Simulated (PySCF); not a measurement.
Spin–spin coupling calculation, with input and output: LiH6F6 (charge +1)

The run: spin–spin coupling calculation of LiH6F6, charge +1. Method and program: B3LYP/pcJ-1 indirect spin-spin coupling, non-relativistic, gas phase (PySCF 2.14.0).

The geometry comes from this level: PBE0-D3(BJ)/def2-SVPD. Figures and captions count atoms from 1; the log counts them from 0 in places.

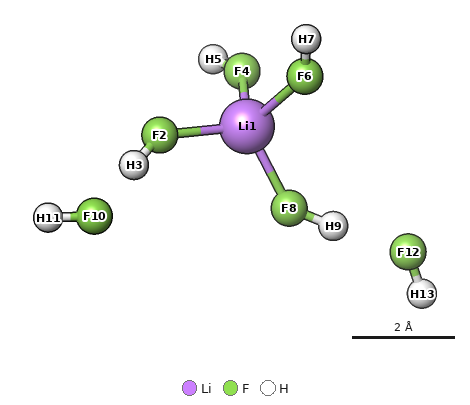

**Figure 1.** The structure (ball-and-stick view, seen at a tilt; atoms are numbered from 1 in the order of the input). Sticks mark near contacts. Bond lengths as drawn: F–H 0.93 to 0.95 Å and F–Li 1.85 to 1.92 Å.

Input file:
```
{"job": {"kind": "j", "xc": "B3LYP", "basis": "pcJ-1"}, "charge": 1, "multiplicity": 1, "parts": [{"atoms": "0-0", "charge": 1, "multiplicity": 1}, {"atoms": "1-2", "charge": 0, "multiplicity": 1}, {"atoms": "3-4", "charge": 0, "multiplicity": 1}, {"atoms": "5-6", "charge": 0, "multiplicity": 1}, {"atoms": "7-8", "charge": 0, "multiplicity": 1}, {"atoms": "9-10", "charge": 0, "multiplicity": 1}, {"atoms": "11-12", "charge": 0, "multiplicity": 1}]}
Li    -0.516979    -0.313719    -0.142251
F     -0.819662     1.443071     0.394869
H     -1.082892     1.932171     1.161867
F     -0.770331    -0.414006    -2.042778
H     -1.234932    -0.019751    -2.739944
F      1.315232    -0.823725     0.121159
H      2.187114    -0.522839     0.040663
F     -1.577490    -1.563420     0.724162
H     -1.600488    -2.493146     0.903243
F     -1.489283     2.689366     2.487496
H     -1.725460     3.580573     2.586705
F     -1.563183    -4.046366     1.168690
H     -2.244941    -4.579206     1.501945
```

The first line tells a small driver script what to run in PySCF; the rest is the geometry in Å.

Launch command:
```bash
OMP_NUM_THREADS=1 python <driver script> task.json out
```

The program's output:
```
coarse grid: 11312 points
cycle   1  E = -609.9427937851  dE =  1.740e-01  |g| = 1.129e+00  |ddm| = 1.804e+00
cycle   2  E = -609.8271847439  dE =  1.156e-01  |g| = 1.525e+00  |ddm| = 1.055e+00
cycle   3  E = -610.1291899759  dE = -3.020e-01  |g| = 6.068e-02  |ddm| = 5.847e-01
cycle   4  E = -610.1296737984  dE = -4.838e-04  |g| = 1.760e-02  |ddm| = 3.221e-02
cycle   5  E = -610.1297005067  dE = -2.671e-05  |g| = 9.399e-03  |ddm| = 9.168e-03
cycle   6  E = -610.1297116089  dE = -1.110e-05  |g| = 3.947e-04  |ddm| = 3.599e-03
cycle   7  E = -610.1297116264  dE = -1.749e-08  |g| = 1.496e-04  |ddm| = 1.944e-04
final grid: 112704 points
cycle   8  E = -610.1285410150  dE = -8.404e-04  |g| = 1.505e-02  |ddm| = 3.719e-02
cycle   9  E = -610.1285381986  dE =  2.816e-06  |g| = 1.648e-02  |ddm| = 1.261e-02
cycle  10  E = -610.1285719624  dE = -3.376e-05  |g| = 2.572e-03  |ddm| = 6.686e-03
cycle  11  E = -610.1285727613  dE = -7.989e-07  |g| = 3.197e-04  |ddm| = 1.053e-03
cycle  12  E = -610.1285727685  dE = -7.221e-09  |g| = 2.243e-04  |ddm| = 1.963e-04
cycle  13  E = -610.1285727748  dE = -6.288e-09  |g| = 1.203e-05  |ddm| = 8.538e-05
cycle  14  E = -610.1285727749  dE = -1.887e-11  |g| = 2.644e-06  |ddm| = 6.314e-06
converged SCF energy = -610.1285727749

Indirect spin-spin couplings (Hz)
  i      j    bonds     total        FC       PSO       DSO        SD
  0 Li   1 F    1    105.329   106.418    -1.716     0.849    -0.222
  0 Li   2 H    2      2.665     2.688     1.084    -1.094    -0.012
  0 Li   3 F    1     87.580    88.382    -1.388     0.809    -0.222
  0 Li   4 H    2      2.552     2.618     1.234    -1.291    -0.009
  0 Li   5 F    1     87.118    87.894    -1.353     0.818    -0.242
  0 Li   6 H    2      2.623     2.687     1.251    -1.305    -0.010
  0 Li   7 F    1    108.575   109.703    -1.763     0.858    -0.223
  0 Li   8 H    2      2.679     2.700     1.090    -1.098    -0.013
  0 Li   9 F   99      1.115     1.200    -0.000    -0.056    -0.029
  0 Li  11 F   99      1.136     1.223     0.004    -0.060    -0.030
  1 F    2 H    1    513.815   392.198   128.541     2.272    -9.197
  1 F    3 F    2     19.998    24.299    -4.818     0.447     0.069
  1 F    4 H    3     -0.880    -0.466     0.201    -0.526    -0.089
  1 F    5 F    2     10.184    13.044    -3.815     0.369     0.585
  1 F    6 H    3     -0.584    -0.243     0.323    -0.729     0.065
  1 F    7 F    2     13.173    16.794    -4.039     0.483    -0.066
  1 F    8 H    3      0.834     0.974     1.283    -1.507     0.083
  1 F    9 F   99     79.489   107.891   -44.320     0.118    15.800
  1 F   10 H   99      3.590     3.164     1.987    -2.047     0.485
  1 F   11 F   99      0.372     0.517     0.061    -0.256     0.050
  2 H    3 F    3      1.052     1.296     1.234    -1.575     0.098
  2 H    4 H    4     -0.178    -0.013     1.586    -1.751         -
  2 H    5 F    3     -0.404    -0.006     0.537    -0.935         -
  2 H    6 H    4     -0.173    -0.004     1.205    -1.374         -
  2 H    7 F    3     -0.687    -0.364     0.004    -0.222    -0.105
  2 H    9 F   99    -63.117   -64.400    -5.142     5.142     1.284
  2 H   10 H   99     -0.611    -0.531     2.398    -2.478         -
  3 F    4 H    1    524.581   354.436   176.303     0.922    -7.080
  3 F    5 F    2     42.085    45.549    -3.871     0.479    -0.073
  3 F    6 H    3     -0.456     0.066     0.546    -1.035    -0.032
  3 F    7 F    2     18.885    20.734    -2.719     0.426     0.444
  3 F    8 H    3     -0.594    -0.171     0.281    -0.708     0.004
  3 F    9 F   99      0.481     0.643     0.046    -0.278     0.070
  3 F   11 F   99     -0.399     0.034    -0.387    -0.024    -0.023
  3 F   12 H   99     -0.259     0.005     0.473    -0.745     0.008
  4 H    7 F    3     -0.065     0.204     0.968    -1.300     0.063
  4 H    8 H    4     -0.200    -0.008     1.599    -1.792         -
  4 H   11 F   99     -0.231    -0.002     0.492    -0.718    -0.003
  5 F    7 F    2     22.539    26.556    -4.430     0.497    -0.084
  5 F    8 H    3     -0.906    -0.562    -0.174    -0.169         -
  5 F    9 F   99     -0.247     0.098    -0.240    -0.087    -0.017
  5 F   11 F   99     -0.687    -0.115    -0.633     0.165    -0.104
  6 H    7 F    3      1.212     1.462     1.597    -1.913     0.067
  6 H    8 H    4     -0.206    -0.021     1.757    -1.941         -
  6 H    9 F   99     -0.228    -0.002     0.176    -0.390    -0.012
  6 H   11 F   99     -0.345    -0.005     0.564    -0.856    -0.047
  7 F    8 H    1    513.212   391.802   128.267     2.319    -9.177
  7 F    9 F   99     -0.527    -0.131    -0.488     0.161    -0.068
  7 F   10 H   99     -0.222    -0.006     0.648    -0.852    -0.012
  7 F   11 F   99     78.985   107.753   -44.885     0.131    15.986
  7 F   12 H   99      3.452     3.028     1.964    -2.028     0.489
  8 H    9 F   99     -0.281    -0.004     0.361    -0.603    -0.036
  8 H   11 F   99    -63.671   -64.940    -5.225     5.168     1.326
  8 H   12 H   99     -0.605    -0.525     2.359    -2.439         -
  9 F   10 H    1    476.929   306.450   177.854     0.664    -8.038
  9 F   11 F   99     -0.204     0.002    -0.093    -0.110    -0.002
  9 F   12 H   99     -0.193     0.001     0.126    -0.311    -0.009
 11 F   12 H    1    475.616   305.005   177.976     0.673    -8.038

== part 2 alone, relaxed ==
coarse grid: 1712 points
cycle   1  E = -100.3928571175  dE = -3.062e-02  |g| = 5.286e-01  |ddm| = 6.932e-01
cycle   2  E = -100.3654050981  dE =  2.745e-02  |g| = 7.300e-01  |ddm| = 5.187e-01
cycle   3  E = -100.4351558366  dE = -6.975e-02  |g| = 2.142e-02  |ddm| = 2.797e-01
cycle   4  E = -100.4352202058  dE = -6.437e-05  |g| = 4.180e-03  |ddm| = 1.049e-02
cycle   5  E = -100.4352221922  dE = -1.986e-06  |g| = 7.826e-05  |ddm| = 1.448e-03
final grid: 16976 points
cycle   6  E = -100.4417513655  dE = -4.265e-05  |g| = 2.784e-03  |ddm| = 5.260e-03
cycle   7  E = -100.4417508028  dE =  5.627e-07  |g| = 3.448e-03  |ddm| = 2.309e-03
cycle   8  E = -100.4417522891  dE = -1.486e-06  |g| = 1.360e-04  |ddm| = 1.293e-03
cycle   9  E = -100.4417522910  dE = -1.891e-09  |g| = 9.751e-06  |ddm| = 4.653e-05
cycle  10  E = -100.4417522911  dE = -1.356e-11  |g| = 1.032e-06  |ddm| = 5.221e-06
converged SCF energy = -100.4417522911

Indirect spin-spin couplings (Hz)
  i      j    bonds     total        FC       PSO       DSO        SD
  0 F    1 H    1    365.075   153.471   218.341     0.320    -7.057

== part 3 alone, relaxed ==
coarse grid: 1712 points
cycle   1  E = -100.3928571175  dE = -3.062e-02  |g| = 5.286e-01  |ddm| = 6.932e-01
cycle   2  E = -100.3654050981  dE =  2.745e-02  |g| = 7.300e-01  |ddm| = 5.187e-01
cycle   3  E = -100.4351558366  dE = -6.975e-02  |g| = 2.142e-02  |ddm| = 2.797e-01
cycle   4  E = -100.4352202058  dE = -6.437e-05  |g| = 4.180e-03  |ddm| = 1.049e-02
cycle   5  E = -100.4352221922  dE = -1.986e-06  |g| = 7.826e-05  |ddm| = 1.448e-03
final grid: 16976 points
cycle   6  E = -100.4417513655  dE = -4.265e-05  |g| = 2.784e-03  |ddm| = 5.260e-03
cycle   7  E = -100.4417508028  dE =  5.627e-07  |g| = 3.448e-03  |ddm| = 2.309e-03
cycle   8  E = -100.4417522891  dE = -1.486e-06  |g| = 1.360e-04  |ddm| = 1.293e-03
cycle   9  E = -100.4417522910  dE = -1.891e-09  |g| = 9.751e-06  |ddm| = 4.653e-05
cycle  10  E = -100.4417522911  dE = -1.356e-11  |g| = 1.032e-06  |ddm| = 5.221e-06
converged SCF energy = -100.4417522911

Indirect spin-spin couplings (Hz)
  i      j    bonds     total        FC       PSO       DSO        SD
  0 F    1 H    1    364.882   153.278   218.340     0.320    -7.057
```

Results in brief:

| quantity | value |
| --- | --- |
| outcome | converged |
| total energy | −610.128573 hartree |
| HOMO | −15.44 eV |
| LUMO | −4.07 eV |
| hardware | 1 CPU thread, shared host |
| wall time | 49 s |
| peak memory | 0.97 GiB |

Hardware used: one thread of Intel Xeon Platinum 8488C. The machine was shared with other jobs.
